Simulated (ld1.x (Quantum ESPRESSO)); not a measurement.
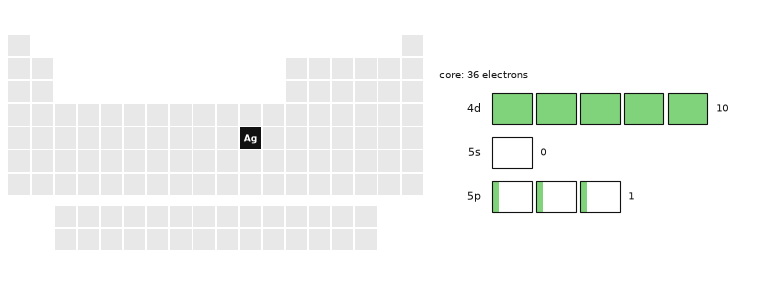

Left, the place of silver in the periodic table; right, the valence shells of the reference configuration: a box for each of the 2l + 1 orbitals, shaded by the share of the shell that is filled, with the electron count at the right.

**Ag: pseudopotential generation (part 1 of 2)**

System: silver (Ag, Z = 47), core [Kr], reference valence 4d10 5s0 5p1, valence charge 11.
Method: PAW potential, PBE, fully relativistic, made with ld1.x (Quantum ESPRESSO) 7.5.

Input:
```
 &input
   title='Ag', zed=47., rel=2, dft='PBE', iswitch=3,
   config='[Kr] 4d10 5s0 5p1', rel_dist='average',
   nld=5, rlderiv=3.80, eminld=-3.0, emaxld=5.0, deld=0.02
 /
 &inputp
   pseudotype=3, lpaw=.true., tm=.true., lloc=-1, rcloc=3.24,
   nlcc=.false.,
   which_augfun='PSQ', rmatch_augfun=1.86,
   file_pseudopw='Ag.UPF', file_wfcaegen='ae.wfc', file_wfcncgen='nc.wfc', file_beta='beta', file_chi='chi', file_wfcusgen='us.wfc'
 /
6
5S  1  0   0.00   0.00  1.70  2.24  0.0
5S  1  0   0.00   1.85  1.70  2.24  0.0
5P  2  1   1.00   0.00  2.90  3.50  0.0
5P  2  1   0.00   0.80  2.90  3.50  0.0
4D  3  2  10.00   0.00  1.92  2.46  0.0
4D  3  2   0.00   2.50  1.92  2.46  0.0
 &test
   configts(1)='4d10 5s0 5p1'
 /
```

Input of the test run:
```
 &input
   title='Ag', zed=47., rel=2, dft='PBE', iswitch=2,
   config='[Kr] 4d10 5s0 5p1', rel_dist='average'
 /
 &test
   file_pseudo='Ag.UPF', nconf=8,
   configts(1)='4d10 5s0 5p1',
   configts(2)='4d10 5s1 5p0',
   configts(3)='4d10 5s0 5p0',
   configts(4)='4d9 5s0 5p0',
   configts(5)='4d9 5s2 5p0',
   configts(6)='4d10 5s0.5 5p0',
   configts(7)='4d9 5s1 5p1',
   configts(8)='4d7 5s0 5p0'
 /
```

Launched with:
```bash
ld1.x < Ag.in > Ag.out
```

Output:
```
     Program LD1 v.7.5
     --------------------------- All-electron run ----------------------------

     Ag
     dirac relativistic calculation

     atomic number is 47.00
     dft =PBE   lsd =0 sic =0 latt =0  beta=0.20 tr2=1.0E-14
     Exchange-correlation= PBE
                           (   1   4   3   4   0   0   0)
     mesh =1237 r(mesh) =  99.46963 a.u. xmin = -7.00 dx = 0.01250
     1 Ry =  13.60569312 eV, c = 137.03599908

     n l j   nl                  e(Ry)          e(Ha)          e(eV)
     Spin orbit split results
     1 0 0.5 1S 1( 2.00)     -1860.8063      -930.4031    -25317.5593
     2 0 0.5 2S 1( 2.00)      -274.0244      -137.0122     -3728.2915
     2 1 0.5 2P 1( 2.00)      -254.6507      -127.3254     -3464.6997
     2 1 1.5 2P 1( 4.00)      -241.7643      -120.8821     -3289.3702
     3 0 0.5 3S 1( 2.00)       -50.3561       -25.1781      -685.1302
     3 1 0.5 3P 1( 2.00)       -42.6509       -21.3255      -580.2952
     3 1 1.5 3P 1( 4.00)       -40.3768       -20.1884      -549.3539
     4 0 0.5 4S 1( 2.00)        -7.1301        -3.5650       -97.0094
     4 1 0.5 4P 1( 2.00)        -4.7092        -2.3546       -64.0718
     4 1 1.5 4P 1( 4.00)        -4.3359        -2.1680       -58.9933
     3 2 1.5 3D 1( 4.00)       -26.7405       -13.3702      -363.8227
     3 2 2.5 3D 1( 6.00)       -26.2826       -13.1413      -357.5923
     4 2 1.5 4D 1( 4.00)        -0.7180        -0.3590        -9.7689
     4 2 2.5 4D 1( 6.00)        -0.6767        -0.3383        -9.2063
     5 0 0.5 5S 1( 0.00)        -0.4229        -0.2114        -5.7532
     5 1 0.5 5P 1( 0.33)        -0.1316        -0.0658        -1.7906
     5 1 1.5 5P 1( 0.67)        -0.1209        -0.0604        -1.6449
     Averaged results
     1 0     1S 1( 2.00)     -1860.8063      -930.4031    -25317.5593
     2 0     2S 1( 2.00)      -274.0244      -137.0122     -3728.2915
     2 1     2P 1( 6.00)      -246.0597      -123.0299     -3347.8134
     3 0     3S 1( 2.00)       -50.3561       -25.1781      -685.1302
     3 1     3P 1( 6.00)       -41.1348       -20.5674      -559.6677
     4 0     4S 1( 2.00)        -7.1301        -3.5650       -97.0094
     4 1     4P 1( 6.00)        -4.4603        -2.2302       -60.6861
     3 2     3D 1(10.00)       -26.4657       -13.2329      -360.0845
     4 2     4D 1(10.00)        -0.6932        -0.3466        -9.4313
     5 0     5S 1( 0.00)        -0.4229        -0.2114        -5.7532
     5 1     5P 1( 1.00)        -0.1245        -0.0622        -1.6934

     final scf error:  3.0E-15 reached in  29 iterations

     Etot =  -10634.203851 Ry,   -5317.101926 Ha, -144685.714207 eV

     Ekin =   11129.214910 Ry,    5564.607455 Ha,  151420.682763 eV
     Encl =  -25783.514534 Ry,  -12891.757267 Ha, -350802.586376 eV
     Eh   =    4318.859671 Ry,    2159.429836 Ha,   58761.079325 eV
     Exc  =    -298.763898 Ry,    -149.381949 Ha,   -4064.889918 eV

     normalization and overlap integrals

     s(1S/1S) =  1.000000  <r> =   0.0311  <r2> =    0.0013  r(max) =   0.0202
     s(2S/2S) =  1.000000  <r> =   0.1345  <r2> =    0.0214  r(max) =   0.1136
     s(2P/2P) =  1.000000  <r> =   0.1141  <r2> =    0.0160  r(max) =   0.0885
     s(2P/2P) =  1.000000  <r> =   0.1192  <r2> =    0.0173  r(max) =   0.0930
     s(3S/3S) =  1.000000  <r> =   0.3683  <r2> =    0.1553  r(max) =   0.3328
     s(3P/3P) =  1.000000  <r> =   0.3600  <r2> =    0.1508  r(max) =   0.3206
     s(3P/3P) =  1.000000  <r> =   0.3709  <r2> =    0.1598  r(max) =   0.3287
     s(4S/4S) =  1.000000  <r> =   0.9124  <r2> =    0.9441  r(max) =   0.8186
     s(4P/4P) =  1.000000  <r> =   0.9799  <r2> =    1.1017  r(max) =   0.8606
     s(4P/4P) =  1.000000  <r> =   1.0116  <r2> =    1.1746  r(max) =   0.8824
     s(3D/3D) =  1.000000  <r> =   0.3437  <r2> =    0.1409  r(max) =   0.2725
     s(3D/3D) =  1.000000  <r> =   0.3472  <r2> =    0.1436  r(max) =   0.2759
     s(4D/4D) =  1.000000  <r> =   1.3868  <r2> =    2.3751  r(max) =   1.0252
     s(4D/4D) =  1.000000  <r> =   1.4110  <r2> =    2.4651  r(max) =   1.0381
     s(5S/5S) =  1.000000  <r> =   3.0463  <r2> =   10.7838  r(max) =   2.4287
     s(5P/5P) =  1.000000  <r> =   4.6248  <r2> =   25.6751  r(max) =   3.4465
     s(5P/5P) =  1.000000  <r> =   4.8437  <r2> =   28.1230  r(max) =   3.6232

     ------------------------ End of All-electron run ------------------------

     --------------------- Generating PAW atomic setup --------------------

      Generating local potential from pseudized AE potential:
      Matching radius rcloc =   3.2400

      Local pseudo, rcloc= 3.238 Estimated cut-off energy=     2.32 Ry

      Computing core charge for PAW:

       r > 0.79 : true rho core
       r < 0.79 : rho core = a sin(br)/r    a=  17.99  b=   2.68

      Integrated core pseudo-charge :  10.74

     Fully relativistic calculation: |psi|^2

     Wfc 5S LC norm =  0.99995977 SC norm =  0.00003941 missing  0.00000082
     Speed at rcutus      0.579 a.u.,  v/c =  0.004227,  (v/c)^2 =  0.00001787

     Wfc 5P LC norm =  0.99998398 SC norm =  0.00001596 missing  0.00000007
     Speed at rcutus      0.280 a.u.,  v/c =  0.002040,  (v/c)^2 =  0.00000416

     Wfc 5P LC norm =  0.99998562 SC norm =  0.00001246 missing  0.00000193
     Speed at rcutus      0.277 a.u.,  v/c =  0.002019,  (v/c)^2 =  0.00000408

     Wfc 4D LC norm =  0.99979028 SC norm =  0.00020971 missing  0.00000001
     Speed at rcutus      0.188 a.u.,  v/c =  0.001374,  (v/c)^2 =  0.00000189

     Wfc 4D LC norm =  0.99979611 SC norm =  0.00020380 missing  0.00000009
     Speed at rcutus      0.207 a.u.,  v/c =  0.001507,  (v/c)^2 =  0.00000227
      Wfc-us  5S rcutus= 2.225  Estimated cut-off energy=     8.68 Ry
      Wfc-us  5S rcutus= 2.225  Estimated cut-off energy=    12.46 Ry
      Wfc-us  5P rcutus= 3.490  Estimated cut-off energy=     6.16 Ry
      Wfc-us  5P rcutus= 3.490  Estimated cut-off energy=     6.12 Ry
      Wfc-us  5P rcutus= 3.490  Estimated cut-off energy=     9.50 Ry
      Wfc-us  5P rcutus= 3.490  Estimated cut-off energy=     9.07 Ry
      Wfc-us  4D rcutus= 2.459  Estimated cut-off energy=    19.80 Ry
      Wfc-us  4D rcutus= 2.459  Estimated cut-off energy=    19.76 Ry
      Wfc-us  4D rcutus= 2.459  Estimated cut-off energy=    18.50 Ry
      Wfc-us  4D rcutus= 2.459  Estimated cut-off energy=    18.43 Ry

     Required augmentation: PSQ   radius:    1.860000

     Q pseudized with Bessel functions
     Expected ecutrho=     116.8536 due to l1=  2   l2=  2

     Estimated PAW energy = -355.573949 Ryd

     The PAW screened D coefficients
     0.22445     0.31719     0.00000     0.00000     0.00000     0.00000
     0.00000     0.00000     0.00000     0.00000
     0.31719     0.42948     0.00000     0.00000     0.00000     0.00000
     0.00000     0.00000     0.00000     0.00000
     0.00000     0.00000     0.08064     0.00000     0.09656     0.00000
     0.00000     0.00000     0.00000     0.00000
     0.00000     0.00000     0.00000     0.07930     0.00000     0.09946
     0.00000     0.00000     0.00000     0.00000
     0.00000     0.00000     0.09656     0.00000     0.11946     0.00000
     0.00000     0.00000     0.00000     0.00000
     0.00000     0.00000     0.00000     0.09946     0.00000     0.13004
     0.00000     0.00000     0.00000     0.00000
     0.00000     0.00000     0.00000     0.00000     0.00000     0.00000
    -1.47357     0.00000     0.22752     0.00000
     0.00000     0.00000     0.00000     0.00000     0.00000     0.00000
     0.00000    -1.44356     0.00000     0.21664
     0.00000     0.00000     0.00000     0.00000     0.00000     0.00000
     0.22752     0.00000     0.33416     0.00000
     0.00000     0.00000     0.00000     0.00000     0.00000     0.00000
     0.00000     0.21664     0.00000     0.34150

     The PAW descreened D coefficients (US)
     0.28886     0.34451     0.00000     0.00000     0.00000     0.00000
     0.00000     0.00000     0.00000     0.00000
     0.34451     0.39567     0.00000     0.00000     0.00000     0.00000
     0.00000     0.00000     0.00000     0.00000
     0.00000     0.00000     0.05404     0.00000     0.05534     0.00000
     0.00000     0.00000     0.00000     0.00000
     0.00000     0.00000     0.00000     0.06023     0.00000     0.06812
     0.00000     0.00000     0.00000     0.00000
     0.00000     0.00000     0.05534     0.00000     0.05390     0.00000
     0.00000     0.00000     0.00000     0.00000
     0.00000     0.00000     0.00000     0.06812     0.00000     0.07750
     0.00000     0.00000     0.00000     0.00000
     0.00000     0.00000     0.00000     0.00000     0.00000     0.00000
     0.57809     0.00000     1.20382     0.00000
     0.00000     0.00000     0.00000     0.00000     0.00000     0.00000
     0.00000     0.54398     0.00000     1.19103
     0.00000     0.00000     0.00000     0.00000     0.00000     0.00000
     1.20382     0.00000     0.75407     0.00000
     0.00000     0.00000     0.00000     0.00000     0.00000     0.00000
     0.00000     1.19103     0.00000     0.77451

     ------------------- End of pseudopotential generation -------------------

     --------------------------- All-electron run ----------------------------

     Ag
     dirac relativistic calculation

     atomic number is 47.00
     dft = SLA  PW   PBX  PBC   lsd =0 sic =0 latt =0  beta=0.20 tr2=1.0E-14
     Exchange-correlation=  SLA  PW   PBX  PBC
                           (   1   4   3   4   0   0   0)
     mesh =1237 r(mesh) =  99.46963 a.u. xmin = -7.00 dx = 0.01250
     1 Ry =  13.60569312 eV, c = 137.03599908

     n l j   nl                  e(Ry)          e(Ha)          e(eV)
     Spin orbit split results
     1 0 0.5 1S 1( 2.00)     -1860.8063      -930.4031    -25317.5593
     2 0 0.5 2S 1( 2.00)      -274.0244      -137.0122     -3728.2915
     2 1 0.5 2P 1( 2.00)      -254.6507      -127.3254     -3464.6997
     2 1 1.5 2P 1( 4.00)      -241.7643      -120.8821     -3289.3702
     3 0 0.5 3S 1( 2.00)       -50.3561       -25.1781      -685.1302
     3 1 0.5 3P 1( 2.00)       -42.6509       -21.3255      -580.2952
     3 1 1.5 3P 1( 4.00)       -40.3768       -20.1884      -549.3539
     4 0 0.5 4S 1( 2.00)        -7.1301        -3.5650       -97.0094
     4 1 0.5 4P 1( 2.00)        -4.7092        -2.3546       -64.0718
     4 1 1.5 4P 1( 4.00)        -4.3359        -2.1680       -58.9933
     3 2 1.5 3D 1( 4.00)       -26.7405       -13.3702      -363.8227
     3 2 2.5 3D 1( 6.00)       -26.2826       -13.1413      -357.5923
     4 2 1.5 4D 1( 4.00)        -0.7180        -0.3590        -9.7689
     4 2 2.5 4D 1( 6.00)        -0.6767        -0.3383        -9.2063
     5 0 0.5 5S 1( 0.00)        -0.4229        -0.2114        -5.7532
     5 1 0.5 5P 1( 0.33)        -0.1316        -0.0658        -1.7906
     5 1 1.5 5P 1( 0.67)        -0.1209        -0.0604        -1.6449
     Averaged results
     1 0     1S 1( 2.00)     -1860.8063      -930.4031    -25317.5593
     2 0     2S 1( 2.00)      -274.0244      -137.0122     -3728.2915
     2 1     2P 1( 6.00)      -246.0597      -123.0299     -3347.8134
     3 0     3S 1( 2.00)       -50.3561       -25.1781      -685.1302
     3 1     3P 1( 6.00)       -41.1348       -20.5674      -559.6677
     4 0     4S 1( 2.00)        -7.1301        -3.5650       -97.0094
     4 1     4P 1( 6.00)        -4.4603        -2.2302       -60.6861
     3 2     3D 1(10.00)       -26.4657       -13.2329      -360.0845
     4 2     4D 1(10.00)        -0.6932        -0.3466        -9.4313
     5 0     5S 1( 0.00)        -0.4229        -0.2114        -5.7532
     5 1     5P 1( 1.00)        -0.1245        -0.0622        -1.6934

     final scf error:  3.0E-15 reached in  29 iterations

     Etot =  -10634.203851 Ry,   -5317.101926 Ha, -144685.714207 eV

     Ekin =   11129.214910 Ry,    5564.607455 Ha,  151420.682763 eV
     Encl =  -25783.514534 Ry,  -12891.757267 Ha, -350802.586376 eV
     Eh   =    4318.859671 Ry,    2159.429836 Ha,   58761.079325 eV
     Exc  =    -298.763898 Ry,    -149.381949 Ha,   -4064.889918 eV

     normalization and overlap integrals

     s(1S/1S) =  1.000000  <r> =   0.0311  <r2> =    0.0013  r(max) =   0.0202
     s(2S/2S) =  1.000000  <r> =   0.1345  <r2> =    0.0214  r(max) =   0.1136
     s(2P/2P) =  1.000000  <r> =   0.1141  <r2> =    0.0160  r(max) =   0.0885
     s(2P/2P) =  1.000000  <r> =   0.1192  <r2> =    0.0173  r(max) =   0.0930
     s(3S/3S) =  1.000000  <r> =   0.3683  <r2> =    0.1553  r(max) =   0.3328
     s(3P/3P) =  1.000000  <r> =   0.3600  <r2> =    0.1508  r(max) =   0.3206
     s(3P/3P) =  1.000000  <r> =   0.3709  <r2> =    0.1598  r(max) =   0.3287
     s(4S/4S) =  1.000000  <r> =   0.9124  <r2> =    0.9441  r(max) =   0.8186
     s(4P/4P) =  1.000000  <r> =   0.9799  <r2> =    1.1017  r(max) =   0.8606
     s(4P/4P) =  1.000000  <r> =   1.0116  <r2> =    1.1746  r(max) =   0.8824
     s(3D/3D) =  1.000000  <r> =   0.3437  <r2> =    0.1409  r(max) =   0.2725
     s(3D/3D) =  1.000000  <r> =   0.3472  <r2> =    0.1436  r(max) =   0.2759
     s(4D/4D) =  1.000000  <r> =   1.3868  <r2> =    2.3751  r(max) =   1.0252
     s(4D/4D) =  1.000000  <r> =   1.4110  <r2> =    2.4651  r(max) =   1.0381
     s(5S/5S) =  1.000000  <r> =   3.0463  <r2> =   10.7838  r(max) =   2.4287
     s(5P/5P) =  1.000000  <r> =   4.6248  <r2> =   25.6751  r(max) =   3.4465
     s(5P/5P) =  1.000000  <r> =   4.8437  <r2> =   28.1230  r(max) =   3.6232

     ------------------------ End of All-electron run ------------------------

     Computing logarithmic derivative in   3.78529
     Computing logarithmic derivative in   3.78529
     Computing the partial wave expansion
     R is outside the sphere for l=    0 j= 0.50
     R is outside the sphere for l=    0 j= 0.50
     R is outside the sphere for l=    1 j= 0.50
     R is outside the sphere for l=    1 j= 0.50
     R is outside the sphere for l=    1 j= 1.50
     R is outside the sphere for l=    1 j= 1.50
     R is outside the sphere for l=    2 j= 1.50
     R is outside the sphere for l=    2 j= 1.50
     R is outside the sphere for l=    2 j= 2.50
     R is outside the sphere for l=    2 j= 2.50

     ---------------------- Testing the pseudopotential ----------------------

     Ag
     dirac relativistic calculation

     atomic number is 47.00   valence charge is 11.00
     dft = SLA  PW   PBX  PBC   lsd =0 sic =0 latt =0  beta=0.20 tr2=1.0E-14
     mesh =1237 r(mesh) =  99.46963 xmin = -7.00 dx = 0.01250

     n l  j  nl             e AE (Ry)       e PS (Ry)    De AE-PS (Ry)
     3 2 1.5 4D   1( 4.00)       -0.71800       -0.71800        0.00000
     3 2 2.5 4D   1( 6.00)       -0.67665       -0.67665        0.00000
     1 0 0.5 5S   1( 0.00)       -0.42285       -0.42285        0.00000
     2 1 0.5 5P   1( 0.33)       -0.13161       -0.13161       -0.00000
     2 1 1.5 5P   1( 0.67)       -0.12090       -0.12089       -0.00000

     eps = 2.6E-16  iter =  4

     Etot =  -10634.203851 Ry,   -5317.101926 Ha, -144685.714207 eV
     Etotps =  -355.573947 Ry,    -177.786973 Ha,   -4837.830003 eV

     Ekin =     156.874082 Ry,      78.437041 Ha,    2134.380625 eV
     Encl =    -284.357307 Ry,    -142.178654 Ha,   -3868.878261 eV
     Ehrt =      70.673174 Ry,      35.336587 Ha,     961.557513 eV
     Ecxc =    -298.763896 Ry,    -149.381948 Ha,   -4064.889879 eV

     ---------------------- End of pseudopotential test ----------------------
```

Output of the test run (extracts):
```
     ---------------------- Testing the pseudopotential ----------------------

     Ag
     dirac relativistic calculation

     atomic number is 47.00   valence charge is 11.00
     dft =SLA  PW   PBX  PBC   lsd =0 sic =0 latt =0  beta=0.20 tr2=1.0E-14
     mesh =1237 r(mesh) =  99.46963 xmin = -7.00 dx = 0.01250

     n l  j  nl             e AE (Ry)       e PS (Ry)    De AE-PS (Ry)
     3 2 1.5 4D   1( 4.00)       -0.71800       -0.71800        0.00000
     3 2 2.5 4D   1( 6.00)       -0.67665       -0.67665        0.00000
     1 0 0.5 5S   1( 0.00)       -0.42285       -0.42285        0.00000
     2 1 0.5 5P   1( 0.33)       -0.13161       -0.13161       -0.00000
     2 1 1.5 5P   1( 0.67)       -0.12090       -0.12089       -0.00000

     eps = 2.6E-16  iter =  4

     Etot =  -10634.203851 Ry,   -5317.101926 Ha, -144685.714207 eV
     Etotps =  -355.573947 Ry,    -177.786973 Ha,   -4837.830003 eV

     Ekin =     156.874082 Ry,      78.437041 Ha,    2134.380625 eV
     Encl =    -284.357307 Ry,    -142.178654 Ha,   -3868.878261 eV
     Ehrt =      70.673174 Ry,      35.336587 Ha,     961.557513 eV
     Ecxc =    -298.763896 Ry,    -149.381948 Ha,   -4064.889879 eV

     ---------------------- End of pseudopotential test ----------------------

     ---------------------- Testing the pseudopotential ----------------------

     Ag
     dirac relativistic calculation

     atomic number is 47.00   valence charge is 11.00
     dft =SLA  PW   PBX  PBC   lsd =0 sic =0 latt =0  beta=0.20 tr2=1.0E-14
     mesh =1237 r(mesh) =  99.46963 xmin = -7.00 dx = 0.01250

     n l  j  nl             e AE (Ry)       e PS (Ry)    De AE-PS (Ry)
     3 2 1.5 4D   1( 4.00)       -0.57197       -0.57433        0.00237
     3 2 2.5 4D   1( 6.00)       -0.53105       -0.53327        0.00223
     1 0 0.5 5S   1( 1.00)       -0.32382       -0.32284       -0.00098
     2 1 0.5 5P   1( 0.00)       -0.05984       -0.05985        0.00001
     2 1 1.5 5P   1( 0.00)       -0.05179       -0.05178       -0.00000

     eps = 1.2E-07  iter =201

     Etot =  -10634.487715 Ry,   -5317.243857 Ha, -144689.576367 eV
     Etotps =  -355.856821 Ry,    -177.928410 Ha,   -4841.678698 eV
     dEtot_ae =      -0.283864 Ry
     dEtot_ps =      -0.282874 Ry,   Delta E=      -0.000990 Ry

     Ekin =     156.110424 Ry,      78.055212 Ha,    2123.990524 eV
     Encl =    -285.361458 Ry,    -142.680729 Ha,   -3882.540430 eV
     Ehrt =      72.249231 Ry,      36.124616 Ha,     983.000866 eV
     Ecxc =    -298.855018 Ry,    -149.427509 Ha,   -4066.129658 eV

     ---------------------- End of pseudopotential test ----------------------

     ---------------------- Testing the pseudopotential ----------------------

     Ag
     dirac relativistic calculation

     atomic number is 47.00   valence charge is 11.00
     dft =SLA  PW   PBX  PBC   lsd =0 sic =0 latt =0  beta=0.20 tr2=1.0E-14
     mesh =1237 r(mesh) =  99.46963 xmin = -7.00 dx = 0.01250

     n l  j  nl             e AE (Ry)       e PS (Ry)    De AE-PS (Ry)
     3 2 1.5 4D   1( 4.00)       -1.17456       -1.17389       -0.00067
     3 2 2.5 4D   1( 6.00)       -1.13293       -1.13230       -0.00063
     1 0 0.5 5S   1( 0.00)       -0.82952       -0.82895       -0.00057
     2 1 0.5 5P   1( 0.00)       -0.47604       -0.47601       -0.00003
     2 1 1.5 5P   1( 0.00)       -0.45689       -0.45685       -0.00003

     eps = 4.6E-17  iter =  9

     Etot =  -10633.917417 Ry,   -5316.958708 Ha, -144681.817070 eV
     Etotps =  -355.287526 Ry,    -177.643763 Ha,   -4833.933048 eV
     dEtot_ae =       0.286434 Ry
     dEtot_ps =       0.286421 Ry,   Delta E=       0.000013 Ry

     Ekin =     156.867714 Ry,      78.433857 Ha,    2134.293979 eV
     Encl =    -279.480991 Ry,    -139.740495 Ha,   -3802.532596 eV
     Ehrt =      65.887772 Ry,      32.943886 Ha,     896.448813 eV
     Ecxc =    -298.562021 Ry,    -149.281011 Ha,   -4062.143243 eV

     ---------------------- End of pseudopotential test ----------------------
```

(Continued in part 2.) Outcome of the run: generated.

The calculation behind this took 3.8 s on one thread (processor not recorded).
